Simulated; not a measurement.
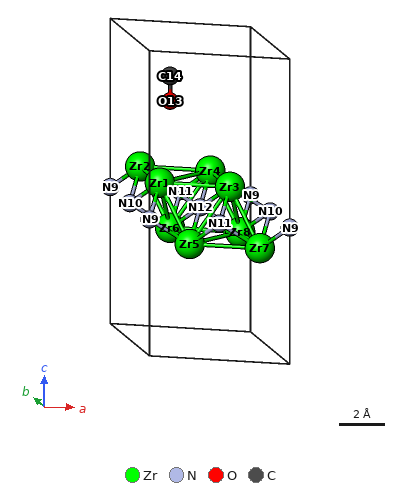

Figure 1. The structure (ball-and-stick view of the cell of the calculation, with the vacuum cut short, seen slightly off an axis; atoms are numbered from 1 in the order of the input).

# Single-point calculation, with input and output: Zr8CN4O (part 1 of 2)

Zr8CN4O (slab, 14 atoms in the cell), computed with DFT PBE+D3(BJ), scalar-relativistic, plane waves, PAW, PAW set soft_1, no spin polarisation.

Figures and captions count atoms from 1; the log counts them from 0 in places.

## Input
```yaml
crystal:
  lattice:
    - [6.4348066837, 0.0, 0.0]
    - [-3.2174033418, 5.5727060565, 0.0]
    - [0.0, 0.0, 21.245502716]
  atoms:
    - { symbol: Zr, position: [0.1666666667, 0.3333333333, 0.3057354209] }
    - { symbol: Zr, position: [0.1666666667, 0.8333333333, 0.3057354209] }
    - { symbol: Zr, position: [0.6666666667, 0.3333333333, 0.3057354209] }
    - { symbol: Zr, position: [0.6666666667, 0.8333333333, 0.3057354209] }
    - { symbol: Zr, position: [0.3333333333, 0.1666666667, 0.1882751401] }
    - { symbol: Zr, position: [0.3333333333, 0.6666666667, 0.1882751401] }
    - { symbol: Zr, position: [0.8333333333, 0.1666666667, 0.1882751401] }
    - { symbol: Zr, position: [0.8333333333, 0.6666666667, 0.1882751401] }
    - { symbol: "N", position: [0.0, 0.0, 0.2470052805] }
    - { symbol: "N", position: [0.0, 0.5, 0.2470052805] }
    - { symbol: "N", position: [0.5, 0.0, 0.2470052805] }
    - { symbol: "N", position: [0.5, 0.5, 0.2470052805] }
    - { symbol: O, position: [0.3333333333, 0.6666666667, 0.4610624115] }
    - { symbol: C, position: [0.3333333333, 0.6666666667, 0.5151915143] }
basis:
  ecutwfc: 420
kpoints:
  mp_grid: { grid: [6, 6, 1] }
hamiltonian:
  xc: pbe
  pseudopotentials: { kind: paw, paw: { folder: soft_1 } }
  dispersion: d3bj
scf:
  occupations: { method: gaussian, width: 0.1 }
output:
  forces: true
  eigenvalues: true
  write_density: true
  write_potential: true
  elf: true
  volumetric_format: npy
efield:
  axis: 3
  dipole_correction: true
  ramp_width: 0.04
```

Command:
```bash
dft run input.yaml --threads 1 --pin off --max-ram 3072MiB --backend cpu --events-out ev --progress --plain --runs-dir out
```

## Log
```
Engine: dft, aarch64-unknown-linux-gnu
Pseudopotentials: kind: paw
Pseudopotential: Zr, paw, valence charge 12, recommended cutoff 420 eV (normal), [file]
Pseudopotential: N, paw, valence charge 5, recommended cutoff 420 eV (normal), [file]
Pseudopotential: O, paw, valence charge 6, recommended cutoff 420 eV (normal), [file]
Pseudopotential: C, paw, valence charge 4, recommended cutoff 420 eV (normal), [file]
Functional definition: PBE
  parameter kappa = 0.804
  parameter beta = 0.06672455060314922
  exchange = pbe_x(kappa = kappa, mu = beta*pi^2/3)
  correlation = pbe_c(beta = beta)
Crystal: 14 atoms, lattice volume = 761.849 Å³
Basis set: ecut = 420 eV, 14939 PW (Γ), exchange–correlation on 90×90×288 points (8 copies of the dense FFT grid, shifted against one another)
Bands: 77, of which v1, the nominal top of the filled ones, is band 63 counted from 1 (62 counted from 0)
Symmetry: 6 space group operations
Space group: P3m1 (ITA 156), of the structure as read, at distance tolerance 9.1e-5 Å
k-points: 7 of 36 (time reversal used)
Non-local potential: Zr, projectors of the file, l = 0: 3, l = 1: 2, l = 2: 2, l = 3: 1
Non-local potential: N, projectors of the file, l = 0: 2, l = 1: 2, l = 2: 1
Non-local potential: O, projectors of the file, l = 0: 2, l = 1: 2, l = 2: 1
Non-local potential: C, projectors of the file, l = 0: 2, l = 1: 2, l = 2: 1
PAW form: soft (Blöchl's): semilocal exchange-correlation on the pseudo side does not see the compensation charge
PAW one-centre angular grid: Zr, 590 points (default); XC on 64 Gauss nodes
PAW one-centre angular grid: N, 110 points (default); XC on 64 Gauss nodes
PAW one-centre angular grid: O, 110 points (default); XC on 64 Gauss nodes
PAW one-centre angular grid: C, 110 points (default); XC on 64 Gauss nodes
Initial wavefunctions: pseudopotential atomic-orbital guess
Functional: x = pbe(κ = 0.804, μ = 0.2195149727645171), c = pbe(β = 0.06672455060314922)
SCF iter   1: F=—  HF=-35849.149121 eV  |F-HF|=—  |Δ(HF+E_count)|=         —  Δρ=6.52e-2  dr2=8.41e1  ethr=3.10e-3  p=-0.000 e·Å  D=-5.06e-7 V/Å  ΔV_dip=0.00 eV  dr2_dipole=1.19e-2  V_vac-E_F(+/−)=7.00/7.00 eV  ⟨swp⟩=8.9  Hψ=2780  notcnv=0
efield: sawtooth ramp at fractional position 0.8317 (placed from the atoms, in the widest stretch of the axis that holds none; the zero of the levels goes with the place), width 0.0400; the density the first Hamiltonian is built on has a dipole p = -0.000 e·Å; the dipole correction subtracts the counter field D = -5.06e-7 V/Å, which shifts the + side's vacuum level by +0.00 eV against the − side's; the planar-averaged density in the ramp window peaks in size at 1.4e-6 e/Å³
preconditioner: auto → LDOS  [metal: Δε(μ)=0.092 eV  Ē_g=6.556 eV  σ=0.100 eV  W_gap=0.47  n_scr=96 (ndim 8)  ℏωp=9.7 eV  f_vac=0.595  D(μ)=14.04/eV (n_scr^D=66)  β→1.0]
SCF iter   2: F=—  HF=-35834.576912 eV  |F-HF|=—  |Δ(HF+E_count)|=    1.46e1  Δρ=4.20e-2  dr2=1.17e1  ethr=3.10e-3  p=0.239 e·Å  D=5.68e-2 V/Å  ΔV_dip=-1.21 eV  dr2_dipole=2.38e-1  V_vac-E_F(+/−)=3.55/4.75 eV  ⟨swp⟩=5.0  Hψ=1412  notcnv=0  defer=38
SCF iter   3: F=—  HF=-35837.720376 eV  |F-HF|=—  |Δ(HF+E_count)|=    3.14e0  Δρ=5.22e-2  dr2=1.92e1  ethr=3.10e-3  p=-0.369 e·Å  D=-8.77e-2 V/Å  ΔV_dip=1.86 eV  dr2_dipole=2.84e-1  V_vac-E_F(+/−)=6.70/4.83 eV  ⟨swp⟩=4.1  Hψ=1432  notcnv=0  defer=38
SCF iter   4: F=—  HF=-35833.562950 eV  |F-HF|=—  |Δ(HF+E_count)|=    4.16e0  Δρ=2.15e-2  dr2=3.82e0  ethr=3.10e-3  p=-0.170 e·Å  D=-4.03e-2 V/Å  ΔV_dip=0.86 eV  dr2_dipole=6.80e-2  V_vac-E_F(+/−)=5.57/4.71 eV  ⟨swp⟩=3.0  Hψ=1003  notcnv=0  defer=38
SCF iter   5: F=—  HF=-35832.717564 eV  |F-HF|=—  |Δ(HF+E_count)|=   8.45e-1  Δρ=3.63e-3  dr2=7.08e-2  ethr=3.03e-3  p=0.020 e·Å  D=4.83e-3 V/Å  ΔV_dip=-0.10 eV  dr2_dipole=4.34e-4  V_vac-E_F(+/−)=4.43/4.53 eV  ⟨swp⟩=3.7  Hψ=895  notcnv=0  defer=37
SCF iter   6: F=—  HF=-35832.706751 eV  |F-HF|=—  |Δ(HF+E_count)|=   1.08e-2  Δρ=6.87e-4  dr2=5.09e-3  ethr=5.62e-5  p=0.036 e·Å  D=8.47e-3 V/Å  ΔV_dip=-0.18 eV  dr2_dipole=1.98e-4  V_vac-E_F(+/−)=4.30/4.48 eV  ⟨swp⟩=2.9  Hψ=933  notcnv=0  defer=39
SCF iter   7: F=—  HF=-35832.706715 eV  |F-HF|=—  |Δ(HF+E_count)|=   3.63e-5  Δρ=2.00e-4  dr2=4.87e-4  ethr=4.04e-6  p=0.022 e·Å  D=5.27e-3 V/Å  ΔV_dip=-0.11 eV  dr2_dipole=3.66e-7  V_vac-E_F(+/−)=4.35/4.46 eV  ⟨swp⟩=2.7  Hψ=719  notcnv=0  defer=39
SCF iter   8: F=—  HF=-35832.706842 eV  |F-HF|=—  |Δ(HF+E_count)|=   1.27e-4  Δρ=1.12e-4  dr2=1.50e-4  ethr=3.87e-7  p=0.022 e·Å  D=5.16e-3 V/Å  ΔV_dip=-0.11 eV  dr2_dipole=1.27e-6  V_vac-E_F(+/−)=4.34/4.45 eV  ⟨swp⟩=2.0  Hψ=883  notcnv=0  defer=39
SCF iter   9: F=—  HF=-35832.706842 eV  |F-HF|=—  |Δ(HF+E_count)|=   6.69e-7  Δρ=6.80e-5  dr2=5.06e-5  ethr=1.19e-7  p=0.022 e·Å  D=5.13e-3 V/Å  ΔV_dip=-0.11 eV  dr2_dipole=9.31e-7  V_vac-E_F(+/−)=4.33/4.44 eV  ⟨swp⟩=2.0  Hψ=711  notcnv=0  defer=39
SCF iter  10: F=—  HF=-35832.706976 eV  |F-HF|=—  |Δ(HF+E_count)|=   1.33e-4  Δρ=1.20e-5  dr2=1.24e-6  ethr=4.01e-8  p=0.022 e·Å  D=5.28e-3 V/Å  ΔV_dip=-0.11 eV  dr2_dipole=5.80e-12  V_vac-E_F(+/−)=4.33/4.44 eV  ⟨swp⟩=2.3  Hψ=724  notcnv=0  defer=39
SCF iter  11: F=—  HF=-35832.706977 eV  |F-HF|=—  |Δ(HF+E_count)|=   9.71e-7  Δρ=6.87e-6  dr2=4.31e-7  ethr=9.80e-10  p=0.022 e·Å  D=5.30e-3 V/Å  ΔV_dip=-0.11 eV  dr2_dipole=4.53e-9  V_vac-E_F(+/−)=4.33/4.44 eV  ⟨swp⟩=3.0  Hψ=949  notcnv=0  defer=39
SCF iter  12: F=-35832.706977 eV  HF=-35832.706977 eV  |F-HF|=2.30e-9  |Δ(HF+E_count)|=   3.33e-8  Δρ=2.16e-6  dr2=3.50e-8  ethr=7.94e-11  p=0.022 e·Å  D=5.29e-3 V/Å  ΔV_dip=-0.11 eV  dr2_dipole=1.90e-11  V_vac-E_F(+/−)=4.33/4.44 eV  ⟨swp⟩=24.7  Hψ=5386  notcnv=0
SCF 1 converged in 12 iterations: F = -35832.706977 eV  dr2 = 3.50e-8
  greatest PAW one-centre occupation: 0.997 electrons in one spin orbital (limit 2), on the Zr atom at site 2 (counted from 0), in its partial waves of l = 0
```

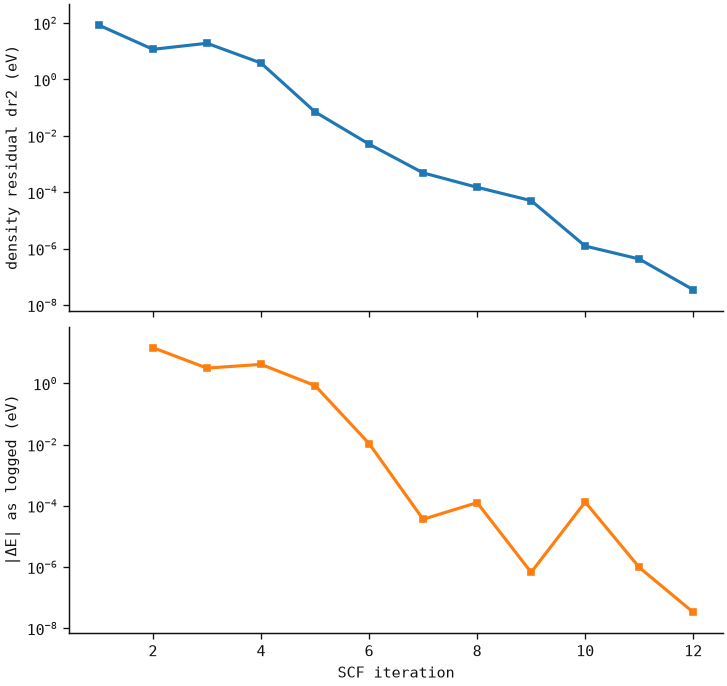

Figure 2. Convergence of the self-consistent field: density residual dr2 and size of the energy change against the SCF iteration. The residual falls almost steadily, with no more than small rises.

```
WARN: The output density's exchange-correlation potential varies sharply where the density is thin. Do not read a vacuum level from v_tot or v_xc, or from such a field of the output density. On a cell that repeats whose density bears no net charge and no dipole along the vacuum's axis use v_es (v_loc + v_h of the components); under efield.dipole_correction with no amplitude use v_es + v_field, which holds any external_charges[].barrier, or the levels of the report's work_function block, which leave it out; under a non-zero efield.amplitude the vacuum is tilted and has no level; on a cell that repeats and bears such a dipole with no correction it is tilted too, and efield.dipole_correction with no amplitude gives each side of its ramp a level where efield: is served; in a cell that repeats whose density bears a net charge (total_charge, or a fill off its count) it is curved and has none; of a slab under crystal.periodic whose density bears no net charge use v_es, which has a level on each side, short of where the two are joined; of another it falls or rises all the way out and has none; of a slab beside external_charges read slab_vacuum_level instead, which it has where they leave it neutral. The grid or the basis barely resolves most such structure, and the values can differ between equally converged runs; as a rule a tighter scf.convergence.dr2_threshold does not remove it. Where the density itself ripples (under the LDA too) a higher basis.ecutwfc lessens it. The files hold the spikes' plane waves up to the density's cutoff. Files: v_tot_of_output_density and the like, and their columns of v_z.tsv (output.write_potential); v_xc_of_output_density and the like, and their columns of v_comp_z.tsv (output.write_potential_components). Measured: with its Gaussian average of σ = 0.25 Å subtracted twice, the exchange-correlation potential is over 0.1 eV at 1558 of the grid points where the equally averaged density (valence and model cores) is under 1e-3 e/Å³, and 0.407 eV at the most among them, at an averaged density of 1.5e-4 e/Å³. The input density's (outcome.potential() and, of a run that writes arrays, v_tot and v_xc) is over 0.1 eV, so measured, at 1561 points of its own thin density, 0.406 eV at the most. See output.write_potential in the manual, Limitations
SCF converged after 12 iterations
Free energy (F): -35832.706977 eV
Harris-Foulkes:  -35832.706977 eV  (|F-HF|=2.30e-9)
Internal energy: -35832.626580 eV  (E = F + TS)
E sigma→0 (E₀):  -35832.666778 eV
Entropy (-TS):   -0.080397 eV (-5.743 meV/atom)
Fermi energy:    1.062382 eV
Dipole field:    D = 0.005282 V/Å  (p = 0.022239 e·Å, saw-weighted, corrected)
Work function:   Φ+ = 4.3255 eV   Φ− = 4.4377 eV
Levels:          The Fermi level and band energies are counted from a zero that moves with the ramp; work functions are not
--- Per-component energies (eV) ---
  E_band       = -2335.911157
  E_kinetic    = 3293.944322
  E_local      = -82259.213355  (includes V_loc(G=0)·N_el)
  E_nonlocal   = 814.462782
  E_hartree    = 39303.154903
  E_xc         = -1590.673180
  E_vxc        = -1908.560763  (∫ρ·V_xc dr)
  E_paw        = -24483.806738  (= ΣΔE_a)
  E_vpaw       = -884.073281  (= ΣTr[D̂ρ^β])
  E_aug_tail   = 0.003999  (compensation charges beyond the density's cutoff)
  E_efield     = 0.000059  (sawtooth field / dipole correction)
  E_vefield    = 1.216436  (∫n·V_field dr)
  E_ewald      = 29092.853311
  E_disp       = -3.352683  (pairwise vdW)
  E_smearing   = -0.080397  (= −TS)
  E_closure    = -0.000000  (closes the sum)
  Σ components = -35832.706977   (vs F -35832.706977, Δ=0.00e0)
--- Forces (eV/Å), atoms counted from 1 ---
  atom   1  Zr    -0.00000000    -0.04507857    -0.01676726
  atom   2  Zr    -0.03903919     0.02253929    -0.01676726
  atom   3  Zr    -0.00000000     0.00000000    -0.04485898
  atom   4  Zr     0.03903919     0.02253929    -0.01676726
  atom   5  Zr     0.01654484     0.00955217     0.00625856
  atom   6  Zr     0.00000000     0.00000000    -0.00217366
  atom   7  Zr    -0.01654484     0.00955217     0.00625856
  atom   8  Zr    -0.00000000    -0.01910433     0.00625856
  atom   9  N      0.00000000     0.00000000     0.01327490
  atom  10  N      0.00458593     0.00264769    -0.02570365
  atom  11  N     -0.00000000    -0.00529537    -0.02570365
  atom  12  N     -0.00458593     0.00264769    -0.02570365
  atom  13  O      0.00000000    -0.00000000     1.52696933
  atom  14  C     -0.00000000     0.00000000    -1.38457941
  max |Σ_I F_I| component: 4.88e-6 eV/Å
--- Band table (eV; the first three rows and the last of 7) ---
```

Timing: the PBE+D3(BJ) single point behind this (14 atoms in its input) took 1.9 min on one thread of Arm Neoverse N1, with a peak memory of 0.91 GiB. The host was shared, so the time is rough. The program was a development build.
